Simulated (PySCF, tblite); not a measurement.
# C4H8OSe: a rotation path, then NMR shifts on frames, part 2 of 2

tblite 0.8.0 and PySCF 2.14.0. Atoms count from 0. The steps go on from the part before.

**5. Nuclear shieldings: image 4, PBE0/pcSseg-1**

The job: settings as JSON, then the geometry in Å.

```
{"job": {"kind": "nmr", "xc": "PBE0", "basis": "pcSseg-1", "pop": false}, "charge": 0, "multiplicity": 1}
C     -2.224200     0.187500     0.187500
Se    -1.392700     0.571900    -1.536700
C      0.383200     1.079400    -0.851600
C      1.224800    -0.103600    -0.385900
C      1.645300     0.007200     1.052100
O      1.331400     0.878400     1.811400
H     -1.739600    -0.668900     0.650800
H     -3.270900    -0.035100     0.001000
H     -2.134100     1.064300     0.823400
H      0.207800     1.764900    -0.019000
H      0.868200     1.625900    -1.659300
H      0.676500    -1.046700    -0.480800
H      2.126800    -0.217200    -0.991400
H      2.296800    -0.828600     1.376500
```

Level: GIAO PBE0/pcSseg-1 NMR shielding, non-relativistic, gas phase.

Output:

```text
coarse grid: 53008 points
cycle   1  E = -2633.0372057110  dE = -3.986e-01  |g| = 9.909e-01  |ddm| = 3.382e+00
cycle   2  E = -2632.6753785523  dE =  3.618e-01  |g| = 1.601e+00  |ddm| = 2.141e+00
cycle   3  E = -2633.1428418258  dE = -4.675e-01  |g| = 3.222e-01  |ddm| = 1.823e+00
cycle   4  E = -2633.1605189594  dE = -1.768e-02  |g| = 7.599e-02  |ddm| = 2.453e-01
cycle   5  E = -2633.1613464542  dE = -8.275e-04  |g| = 2.575e-02  |ddm| = 8.199e-02
cycle   6  E = -2633.1615233128  dE = -1.769e-04  |g| = 5.275e-03  |ddm| = 3.149e-02
cycle   7  E = -2633.1615294159  dE = -6.103e-06  |g| = 1.854e-03  |ddm| = 5.243e-03
final grid: 112096 points
cycle   8  E = -2633.1615033947  dE =  8.665e-07  |g| = 2.847e-03  |ddm| = 4.116e-03
cycle   9  E = -2633.1615000335  dE =  3.361e-06  |g| = 5.041e-03  |ddm| = 5.702e-03
cycle  10  E = -2633.1615050763  dE = -5.043e-06  |g| = 6.260e-04  |ddm| = 3.774e-03
cycle  11  E = -2633.1615051563  dE = -7.996e-08  |g| = 5.561e-05  |ddm| = 4.657e-04
cycle  12  E = -2633.1615051570  dE = -7.772e-10  |g| = 1.293e-05  |ddm| = 6.435e-05
converged SCF energy = -2633.1615051570

GIAO shielding tensors (ppm)
atom      isotropic    diamagn.    paramagn.     s11        s22        s33       span
  0 C      172.286     248.248     -75.962    151.968    176.473    188.419     36.451
  1 Se    1567.670    2997.754   -1430.084   1164.149   1484.755   2054.106    889.957
  2 C      164.744     247.649     -82.905    148.784    159.867    185.581     36.798
  3 C      132.003     253.369    -121.365     89.550    128.843    177.618     88.068
  4 C      -16.742     247.489    -264.232   -116.076    -32.324     98.173    214.249
  5 O     -338.301     401.265    -739.566   -954.140   -447.482    386.718   1340.857
  6 H       29.704      31.153      -1.449     24.078     28.087     36.946     12.868
  7 H       30.078      28.499       1.579     24.314     26.532     39.387     15.073
  8 H       29.654      29.806      -0.152     24.163     26.986     37.814     13.651
  9 H       28.069      30.869      -2.800     22.420     26.197     35.591     13.171
 10 H       29.819      30.111      -0.292     23.059     28.058     38.340     15.281
 11 H       28.899      31.673      -2.774     23.922     29.543     33.230      9.308
 12 H       28.276      30.232      -1.956     23.921     26.731     34.175     10.255
 13 H       21.697      27.161      -5.465     19.175     20.040     25.874      6.699
```

Run time: 28 s. Hardware: 1 thread, shared host.

This run: δ C4 203.7, C3 54.9, C2 22.2, C0 14.6, H13 10.02, H9 3.65 ppm.

**6. NMR shieldings: image 6, PBE0/pcSseg-1**

The job: settings as JSON, then the geometry in Å.

```
{"job": {"kind": "nmr", "xc": "PBE0", "basis": "pcSseg-1", "pop": false}, "charge": 0, "multiplicity": 1}
C     -2.112800     0.239800     0.366700
Se    -1.401900     0.431400    -1.439200
C      0.412400     1.062300    -0.993300
C      1.328000    -0.029200    -0.456300
C      1.317900    -0.140500     1.040600
O      0.708100     0.561300     1.795600
H     -1.594300    -0.561400     0.885900
H     -3.168400     0.000900     0.272100
H     -1.982500     1.179000     0.896900
H      0.299600     1.863900    -0.261800
H      0.801200     1.476400    -1.924000
H      1.062800    -1.006500    -0.870500
H      2.365000     0.161600    -0.750700
H      1.964200    -0.959500     1.415700
```

Method: GIAO PBE0/pcSseg-1 NMR shielding, non-relativistic, gas phase.

Output:

```text
coarse grid: 53008 points
cycle   1  E = -2633.0385379754  dE = -3.948e-01  |g| = 9.914e-01  |ddm| = 3.397e+00
cycle   2  E = -2632.6724924778  dE =  3.660e-01  |g| = 1.607e+00  |ddm| = 2.165e+00
cycle   3  E = -2633.1443215052  dE = -4.718e-01  |g| = 3.229e-01  |ddm| = 1.846e+00
cycle   4  E = -2633.1621371090  dE = -1.782e-02  |g| = 7.514e-02  |ddm| = 2.442e-01
cycle   5  E = -2633.1629350239  dE = -7.979e-04  |g| = 2.557e-02  |ddm| = 7.996e-02
cycle   6  E = -2633.1631090422  dE = -1.740e-04  |g| = 5.228e-03  |ddm| = 3.101e-02
cycle   7  E = -2633.1631150399  dE = -5.998e-06  |g| = 1.847e-03  |ddm| = 5.331e-03
final grid: 112096 points
cycle   8  E = -2633.1631948774  dE =  8.184e-07  |g| = 2.800e-03  |ddm| = 4.052e-03
cycle   9  E = -2633.1631915877  dE =  3.290e-06  |g| = 4.980e-03  |ddm| = 5.639e-03
cycle  10  E = -2633.1631965093  dE = -4.922e-06  |g| = 6.123e-04  |ddm| = 3.704e-03
cycle  11  E = -2633.1631965859  dE = -7.662e-08  |g| = 5.519e-05  |ddm| = 4.618e-04
cycle  12  E = -2633.1631965867  dE = -7.904e-10  |g| = 1.231e-05  |ddm| = 6.245e-05
converged SCF energy = -2633.1631965867

GIAO shielding tensors (ppm)
atom      isotropic    diamagn.    paramagn.     s11        s22        s33       span
  0 C      169.849     248.001     -78.152    151.436    175.095    183.016     31.580
  1 Se    1559.425    2997.934   -1438.509   1164.525   1445.657   2068.094    903.569
  2 C      162.575     247.304     -84.729    146.460    156.953    184.311     37.852
  3 C      131.048     253.945    -122.897     91.580    132.355    169.208     77.628
  4 C      -19.456     247.617    -267.073   -118.161    -38.612     98.405    216.565
  5 O     -345.166     402.336    -747.502   -974.125   -447.685    386.313   1360.439
  6 H       29.702      31.235      -1.533     24.253     28.295     36.559     12.306
  7 H       30.187      28.601       1.586     24.421     26.841     39.301     14.880
  8 H       29.358      29.753      -0.395     24.143     26.507     37.424     13.281
  9 H       28.245      30.602      -2.357     23.716     26.319     34.701     10.985
 10 H       29.797      29.933      -0.137     22.686     28.120     38.583     15.897
 11 H       28.695      31.242      -2.547     24.139     29.022     32.923      8.784
 12 H       28.440      29.793      -1.353     23.833     26.589     34.899     11.066
 13 H       21.503      27.614      -6.111     19.079     19.930     25.499      6.420
```

Run time: 30 s. Hardware: 1 thread, shared host.

In short: δ C4 206.4, C3 55.9, C2 24.4, C0 17.1, H13 10.21, H9 3.47 ppm.

**7. Nuclear shieldings: image 8, PBE0/pcSseg-1**

The job: settings as JSON, then the geometry in Å.

```
{"job": {"kind": "nmr", "xc": "PBE0", "basis": "pcSseg-1", "pop": false}, "charge": 0, "multiplicity": 1}
C     -2.307600     0.550400     0.408300
Se    -1.284500    -0.174800    -1.087500
C      0.371500     0.897900    -0.896900
C      1.567100     0.055700    -0.484100
C      1.434000    -0.508100     0.898700
O      0.513300    -0.316700     1.639600
H     -1.762300     0.365000     1.328200
H     -3.261700     0.030300     0.418800
H     -2.465900     1.614300     0.248100
H      0.152500     1.658400    -0.148300
H      0.557600     1.374400    -1.860400
H      1.708500    -0.781700    -1.173800
H      2.484100     0.653700    -0.513600
H      2.292900    -1.139200     1.200800
```

Method: GIAO PBE0/pcSseg-1 NMR shielding, non-relativistic, gas phase.

Output:

```text
coarse grid: 53008 points
cycle   1  E = -2633.0382755089  dE = -3.911e-01  |g| = 9.887e-01  |ddm| = 3.386e+00
cycle   2  E = -2632.6680472813  dE =  3.702e-01  |g| = 1.611e+00  |ddm| = 2.241e+00
cycle   3  E = -2633.1439795412  dE = -4.759e-01  |g| = 3.254e-01  |ddm| = 1.912e+00
cycle   4  E = -2633.1620876908  dE = -1.811e-02  |g| = 7.320e-02  |ddm| = 2.429e-01
cycle   5  E = -2633.1628359659  dE = -7.483e-04  |g| = 2.425e-02  |ddm| = 7.737e-02
cycle   6  E = -2633.1629890011  dE = -1.530e-04  |g| = 5.658e-03  |ddm| = 3.135e-02
cycle   7  E = -2633.1629964741  dE = -7.473e-06  |g| = 1.882e-03  |ddm| = 6.386e-03
final grid: 112096 points
cycle   8  E = -2633.1630195313  dE =  9.337e-07  |g| = 2.886e-03  |ddm| = 3.827e-03
cycle   9  E = -2633.1630160270  dE =  3.504e-06  |g| = 5.143e-03  |ddm| = 5.612e-03
cycle  10  E = -2633.1630212552  dE = -5.228e-06  |g| = 6.192e-04  |ddm| = 3.751e-03
cycle  11  E = -2633.1630213346  dE = -7.941e-08  |g| = 5.974e-05  |ddm| = 4.952e-04
cycle  12  E = -2633.1630213355  dE = -9.045e-10  |g| = 1.268e-05  |ddm| = 6.697e-05
converged SCF energy = -2633.1630213355

GIAO shielding tensors (ppm)
atom      isotropic    diamagn.    paramagn.     s11        s22        s33       span
  0 C      167.661     248.162     -80.501    143.989    170.360    188.634     44.645
  1 Se    1618.132    2999.159   -1381.027   1264.671   1468.731   2120.993    856.322
  2 C      158.126     247.704     -89.579    138.446    153.028    182.904     44.458
  3 C      135.855     255.094    -119.239    104.966    137.910    164.689     59.723
  4 C      -18.893     246.106    -264.999   -114.096    -38.981     96.398    210.494
  5 O     -356.394     403.635    -760.029  -1006.420   -444.961    382.199   1388.620
  6 H       28.138      30.177      -2.039     21.447     27.038     35.929     14.482
  7 H       30.128      28.762       1.366     24.450     26.576     39.358     14.908
  8 H       29.412      29.210       0.202     23.245     27.249     37.743     14.498
  9 H       29.591      31.664      -2.073     24.531     28.737     35.505     10.973
 10 H       28.955      30.312      -1.357     21.666     28.161     37.039     15.373
 11 H       29.014      31.214      -2.200     24.730     28.313     33.998      9.268
 12 H       28.856      29.810      -0.954     24.150     27.097     35.321     11.171
 13 H       21.575      26.907      -5.333     19.472     19.750     25.501      6.029
```

Wall time 29 s (1 thread, shared host).

In short: δ C4 205.8, C3 51.1, C2 28.8, C0 19.3, H13 10.14, H6 3.58 ppm.

**8. Run by run: NMR shifts**

Shifts (ppm) of some atoms, chosen among heavy atoms and hydrogens apart, with basis size and wall time:

```
  frame    C3    C2    C0    H9    H6  Se1     O5  functions  time
image 0  51.9  30.3  14.2  2.65  2.23   78  693.5        166  38 s
image 2  52.2  26.8  14.6  3.23  2.13  105  686.8        166  28 s
image 4  54.9  22.2  14.6  3.65  2.01  191  674.4        166  28 s
image 6  55.9  24.4  17.1  3.47  2.01  199  681.2        166  30 s
image 8  51.1  28.8  19.3  2.13  3.58  140  692.5        166  29 s
```

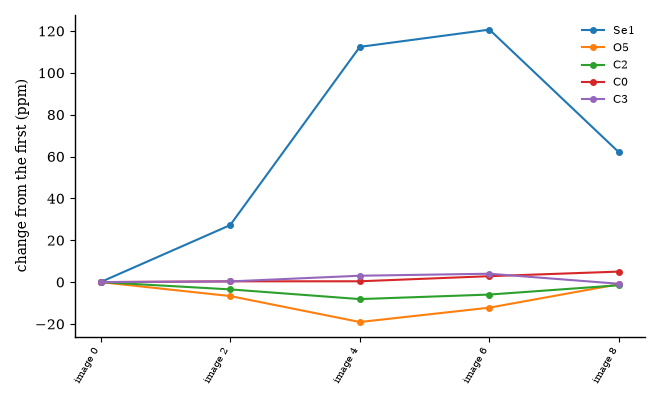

How five of the tabulated atoms move from run to run.

**9. Summary of results**

What follows sums up all 2 parts.

| quantity | value |
| --- | --- |
| barrier | 0.035 eV (0.8 kcal/mol) at image 4 |
| end to end (GFN2-xTB) | -0.013 eV |
| ¹³C shifts against TMS (PBE0/pcSseg-1, image 0) | 206.1, 51.9, 30.3, 14.2 ppm |
| ¹H shifts against TMS (PBE0/pcSseg-1, image 0) | 10.15, 2.78, 2.70, 2.65, 2.46, 2.23, 1.85, 1.70 ppm |
| ⁷⁷Se shifts against Me2Se (PBE0/pcSseg-1, image 0) | 78 ppm |
| ¹⁷O shifts against H2O (PBE0/pcSseg-1, image 0) | 693.5 ppm |
| surface potential, least and greatest | -1.50 V and 1.22 V |
| range of the shift of Se1 | 78 to 199 ppm |

**Reading.** Along the band the dihedral turns by 112°, and the top (dihedral -122°) lies 0.8 kcal/mol above the start (GFN2-xTB, rough), so at room temperature this motion is fast. Ends this close can change order at a higher level. The top was not checked by a frequency run. Shifts at one fixed geometry are not the observed spectrum, which averages over the motion. In the first frame run (image 0): The widest tensor belongs to O5: span 1383 ppm, with a paramagnetic part of -757 ppm. By nearest atom (PBE0/pcSseg-1), the HOMO sits on Se1 79 % and the LUMO on C4 44 %; O5 33 %. Across the 5 runs the shift of Se1 moves most, between 78 (image 0) and 199 ppm (image 6). Spin-orbit coupling is left out, which matters for shieldings and couplings at and beside the heavy atoms.
